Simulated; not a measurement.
# Zr4Mo: a trial structure relaxed, part 2 of 2

Where does this trial cell of Zr4Mo go when cell and atoms are let free?

DFT PBE, scalar-relativistic, plane waves, PAW.

## (4) Spin check on a coarse mesh

Input file input.yaml:

```yaml
crystal:
  lattice:
    - [4.9499238398, 0.0, 0.0]
    - [0.0, 4.9499238398, 0.0]
    - [0.0, 0.0, 4.9499238398]
  atoms:
    - { symbol: Zr, position: [0.2881644609, 0.2881644609, 0.2881644609], spin: 1.0 }
    - { symbol: Zr, position: [0.7118355391, 0.7118355391, 0.2881644609], spin: 1.0 }
    - { symbol: Zr, position: [0.2881644609, 0.7118355391, 0.7118355391], spin: 1.0 }
    - { symbol: Zr, position: [0.7118355391, 0.2881644609, 0.7118355391], spin: 1.0 }
    - { symbol: Mo, position: [0.0, 0.0, 0.0], spin: 1.0 }
basis:
  ecutwfc: 420
kpoints:
  mp_grid: { grid: [4, 4, 4] }
hamiltonian:
  xc: pbe
scf:
  occupations: { method: gaussian, width: 0.1 }
  lower_state_search: "off"
output:
  forces: true
  stress: true
  eigenvalues: true
  populations: true
magnetization:
  spin_polarized: true
```

Launch:

```
$ dft run input.yaml --threads 1 --pin off --max-ram 2048MiB --backend cpu --events-out ev --progress --plain --runs-dir out
```

Standard output, cut to the lines that bear on the results:

```text
[...]
SCF converged after 15 iterations
Magnetization: -0.0000 μB (31.0000 up, 31.0000 down)
Absolute magnetization: 0.0000 μB (∫|ρ↑−ρ↓|, with the PAW one-centre terms)
Spin contamination: 0.0000 ħ² per cell (⟨S²⟩ above its minimum at these occupations)
Per-site moments (μB) at R_I (Å): [(-6.691174667224519e-7, 1.0191157552027739), (-6.691174667223328e-7, 1.0191157552027739), (-6.691174668435873e-7, 1.0191157552027739), (-6.691174666625535e-7, 1.0191157552027739), (2.378080450786498e-6, 1.0191157552027739)]
Free energy (F): -21687.479490 eV
[...]
E sigma→0 (E₀):  -21687.467789 eV
Entropy (-TS):   -0.023403 eV (-4.681 meV/atom)
Fermi energy:    12.928545 eV
[...]
--- Forces (eV/Å), atoms counted from 1 ---
  atom   1  Zr    -0.02844823    -0.02844823    -0.02844823
  atom   2  Zr     0.02844823     0.02844823    -0.02844823
  atom   3  Zr    -0.02844823     0.02844823     0.02844823
  atom   4  Zr     0.02844823    -0.02844823     0.02844823
  atom   5  Mo     0.00000000    -0.00000000     0.00000000
[...]
--- Stress (GPa, compression-positive) ---
       -0.186531       0.000000       0.000000
       -0.000000      -0.186531      -0.000000
        0.000000      -0.000000      -0.186531
  P = ⅓ Tr σ = -0.1865 GPa (-1.865 kbar)
--- Band table (eV; the first three rows and the last of 20) ---
[...]
--- Löwdin populations: 5 sites ---
  site symbol       q [e]    m [muB]
     0     Zr     11.8453    -0.0000
     1     Zr     11.8453    -0.0000
     2     Zr     11.8453    -0.0000
     3     Zr     11.8453    -0.0000
     4     Mo     14.3130     0.0000
  spilling = 0.004930 (of n_electrons = 62.000000)
```

Run time: 8.4 s. Hardware: 1 thread of INTEL XEON PLATINUM 8581C at 2.10GHz (Emerald Rapids), shared host; peak memory 0.44 GiB.

By site:

```csv
atom,Löwdin electrons
Zr1,11.85
Zr2,11.85
Zr3,11.85
Zr4,11.85
Mo5,14.31
```

The Löwdin counts miss 0.31 of the 62 electrons, which the atomic orbitals do not span, so they are no charges.

The same cell is solved with trial moments on Mo and Zr. The largest site moment that stays is 0.00 μB and the cell's total 0.00 μB. The workflow keeps spin only above 0.25 μB on a site, so the next run goes without spin.

## (5) Relaxation on the finer mesh

The end of the coarse run is made exact in the group found at a tolerance of 0.06 Å and reduced to its primitive cell.

Input file input.yaml:

```yaml
crystal:
  lattice:
    - [4.9499238398, 0.0, 0.0]
    - [0.0, 4.9499238398, 0.0]
    - [0.0, 0.0, 4.9499238398]
  atoms:
    - { symbol: Zr, position: [0.2881644609, 0.2881644609, 0.2881644609] }
    - { symbol: Zr, position: [0.7118355391, 0.7118355391, 0.2881644609] }
    - { symbol: Zr, position: [0.2881644609, 0.7118355391, 0.7118355391] }
    - { symbol: Zr, position: [0.7118355391, 0.2881644609, 0.7118355391] }
    - { symbol: Mo, position: [0.0, 0.0, 0.0] }
basis:
  ecutwfc: 420
kpoints:
  mp_grid: { grid: [8, 8, 8] }
hamiltonian:
  xc: pbe
scf:
  occupations: { method: gaussian, width: 0.1 }
output:
  forces: true
  stress: true
  eigenvalues: true
  write_density: true
  write_potential: true
  elf: true
  volumetric_format: npy
relax:
  adjacent_minimum: "off"
  f_tol: 0.01
  max_steps: 80
  cell: { stress_tol: 0.05 }
```

Launch:

```
$ dft run input.yaml --threads 1 --pin off --max-ram 2048MiB --backend cpu --events-out ev --progress --plain --runs-dir out
```

Standard output, cut to the lines that bear on the results:

```text
Warning: RAYON_NUM_THREADS=1 ignored (pool sized by the plan → 1); use --threads N
[...]
[... 4 set-up lines as earlier in the session ...]
[...]
Crystal: 5 atoms, lattice volume = 121.282 Å³
Basis set: ecut = 420 eV, 2373 PW (Γ), exchange–correlation on 72×72×72 points (8 copies of the dense FFT grid, shifted against one another)
Bands: 38, of which v1, the nominal top of the filled ones, is band 31 counted from 1 (30 counted from 0)
[... 1 set-up line as earlier in the session ...]
Space group: P-43m (ITA 215), of the structure as read, at distance tolerance 4.9e-5 Å
k-points: 35 of 512 (time reversal used)
[...]
        0.000000      -0.000000       0.003235
  P = ⅓ Tr σ = 0.0032 GPa (0.032 kbar)
--- Band table (eV; the first three rows and the last of 35) ---
[...]
--- Relaxed structure (3 steps of the walk, 2 accepted, 1 SCFs on fresh bases) ---
  F+E_penalty+E_count = -21687.46781418 eV   max|allowed force component| = 5.812e-4 eV/Å   (the final SCF, on the basis selected at the relaxed cell)
  cell:  # Å, volume = 121.1561 Å³
    - [4.948213161108595, -1.2839532962581572e-34, -3.0493890786131233e-34]
    - [-1.2839532962581572e-34, 4.948213161108595, -1.1555579666323415e-33]
    - [-3.2098832406453924e-34, -1.1555579666323415e-33, 4.948213161108595]
  atoms:
    - { symbol: Zr, position: [0.287685475328685, 0.287685475328685, 0.287685475328685] }
    - { symbol: Zr, position: [0.712314524671315, 0.712314524671315, 0.287685475328685] }
    - { symbol: Zr, position: [0.287685475328685, 0.712314524671315, 0.712314524671315] }
    - { symbol: Zr, position: [0.712314524671315, 0.287685475328685, 0.712314524671315] }
    - { symbol: Mo, position: [-5.2568186868716514e-20, -5.2568186868716466e-20, 3.504545791247766e-20] }
```

It took 35 s on 1 thread of INTEL XEON PLATINUM 8581C at 2.10GHz (Emerald Rapids), shared host; peak memory 0.5 GiB.

Step by step:

```csv
step,E - E(step 1) (eV/cell),largest force component (eV/Å),pressure (GPa),volume (Å³)
1,0.0000,0.0591,-0.13,121.28
2,0.0051,0.1372,-0.42,121.92
3,-0.0009,0.0006,0.00,121.16
4,-0.0009,0.0006,0.00,121.16
```

Step 1 is the start. Step 4 repeats the geometry before it on a plane-wave basis chosen anew for that cell, so its energy need not be comparable with the rows above. Step 2 was tried and not accepted.

|  | before | after | change |
| --- | --- | --- | --- |
| a (Å) | 4.950 | 4.948 | 0.0 % |
| b (Å) | 4.950 | 4.948 | 0.0 % |
| c (Å) | 4.950 | 4.948 | 0.0 % |
| volume (Å³/atom) | 24.26 | 24.23 | -0.1 % |
| shortest distance (Å) | 2.471 | 2.466 | -0.2 % |
| space group (0.01 Å) | P-43m | P-43m | same |

The run keeps the 24 symmetry operations of the start, so it could not have lowered the symmetry.

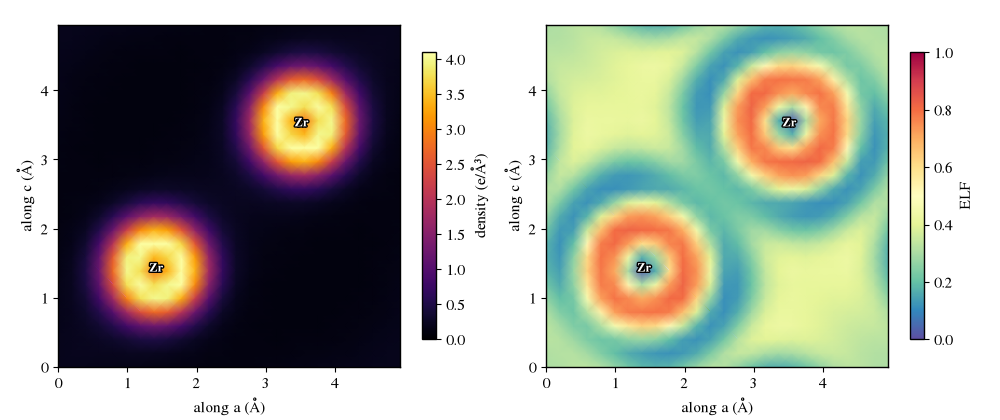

Density (left) and ELF (right) in a lattice plane of the grid's cell (edges 4.95 and 4.95 Å, at 0.288 of the third edge), which holds Zr. Only atoms in the plane are labelled. Both are smooth fields of the valence electrons: close to the nuclei they are not physical.

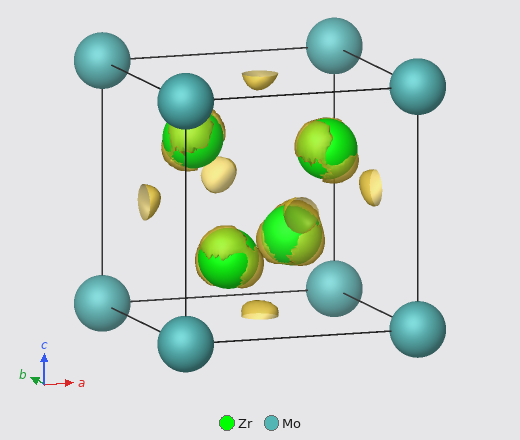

Surface of ELF = 0.80, drawn in one cell.

Outside the cores ELF peaks at 0.86 between the atoms, 2.0 Å from Zr.

## (6) Changed: dispersion d3bj, occupations.method methfessel_paxton, occupations.width 0.3

input.yaml: that of step 5 with these lines changed.

```diff
@@ -17,12 +17,9 @@
   xc: pbe
+  dispersion: d3bj
 scf:
-  occupations: { method: gaussian, width: 0.1 }
+  occupations: { method: methfessel_paxton, width: 0.3 }
 output:
   forces: true
+  eigenvalues: true
   stress: true
-  eigenvalues: true
-  write_density: true
-  write_potential: true
-  elf: true
-  volumetric_format: npy
 relax:
```

Launch:

```
$ dft run input.yaml --threads 1 --pin off --max-ram 2048MiB --backend cpu --events-out ev --progress --plain --runs-dir out
```

Standard output, cut to the lines that bear on the results:

```text
Warning: RAYON_NUM_THREADS=1 ignored (pool sized by the plan → 1); use --threads N
[...]
[... 4 set-up lines as earlier in the session ...]
[...]
Crystal: 5 atoms, lattice volume = 121.282 Å³
Basis set: ecut = 420 eV, 2373 PW (Γ), exchange–correlation on 72×72×72 points (8 copies of the dense FFT grid, shifted against one another)
Bands: 38, of which v1, the nominal top of the filled ones, is band 31 counted from 1 (30 counted from 0)
[... 2 set-up lines as earlier in the session ...]
k-points: 35 of 512 (time reversal used)
[...]
SCF iter   1: F=—  HF=-21690.221028 eV  |F-HF|=—  |Δ(HF+E_count)|=         —  Δρ=1.35e-2  dr2=4.38e-1  ethr=1.77e-3  ⟨swp⟩=4.2  Hψ=4321  notcnv=0
[...]
WARN: dispersion: an atom stands within reach of a switch of its C6 between two reference coordination numbers of its element: through that C6 alone, e_disp changes by 0.025 eV or more while the distances to its neighbours run over a stretch of 0.05 Å that contains this geometry (sites [...]
--- Stress (GPa, compression-positive) ---
        0.040645      -0.000000       0.000000
       -0.000000       0.040645       0.000000
        0.000000      -0.000000       0.040645
  P = ⅓ Tr σ = 0.0406 GPa (0.406 kbar)
--- Band table (eV; the first three rows and the last of 35) ---
[...]
--- Relaxed structure (4 steps of the walk, 3 accepted, 1 SCFs on fresh bases) ---
  F+E_penalty+E_count = -21690.22503976 eV   max|allowed force component| = 1.765e-5 eV/Å   (the final SCF, on the basis selected at the relaxed cell)
  cell:  # Å, volume = 115.9803 Å³
    - [4.876722430615492, -8.9876730738071e-34, 1.0271626370065259e-33]
    - [-6.419766481290785e-34, 4.876722430615492, -6.419766481290789e-35]
    - [5.135813185032628e-33, -6.419766481290789e-35, 4.876722430615492]
  atoms:
    - { symbol: Zr, position: [0.2881868692600763, 0.2881868692600763, 0.2881868692600763] }
    - { symbol: Zr, position: [0.7118131307399238, 0.7118131307399238, 0.2881868692600763] }
    - { symbol: Zr, position: [0.2881868692600763, 0.7118131307399238, 0.7118131307399238] }
    - { symbol: Zr, position: [0.7118131307399238, 0.2881868692600763, 0.7118131307399238] }
    - { symbol: Mo, position: [4.380682239059022e-21, 4.380682239059957e-21, 1.095170559764906e-21] }
```

It took 40 s on 1 thread of INTEL XEON PLATINUM 8581C at 2.10GHz (Emerald Rapids), shared host; peak memory 0.49 GiB.

| run | ending | energy change | pressure (GPa) | gap (eV) | force (eV/Å) | cycles | time |
| --- | --- | --- | --- | --- | --- | --- | --- |
| step 5 | converged | 0 | 0.0 | 0.00 | 0.00 | - | 35 s |
| variant | converged | -555.1 meV/atom (σ→0) (offset of the dispersion model) | 0.0 | 0.00 | 0.00 | 34 | 40 s |

Changing the dispersion term and smearing moves the energy by -555.1 meV/atom (σ→0 values), and the final volume goes from 121.16 to 115.98 Å³.

## (7) Outcome

What follows sums up all 2 parts. Changes of volume or cell count from the first structure of part 1.

| quantity | value |
| --- | --- |
| symmetry at the end (tolerance 0.05 Å) | space group P-43m (No. 215) |
| conventional cell | a = 4.948 Å, b = 4.948 Å, c = 4.948 Å, α = 90.00°, β = 90.00°, γ = 90.00° |
| volume | 24.23 Å³/atom |
| energy over the elements | +0.78 eV/atom |
| gap on the mesh | none (metal) |

The space group P-43m (No. 215) is kept, and the volume per atom grows by 29.6 % from the first guess. The formation energy is positive, so the separate elements lie lower. No finished test with a distortion of lower symmetry is shown, so the end may be a saddle point. Other magnetic orders were not searched.
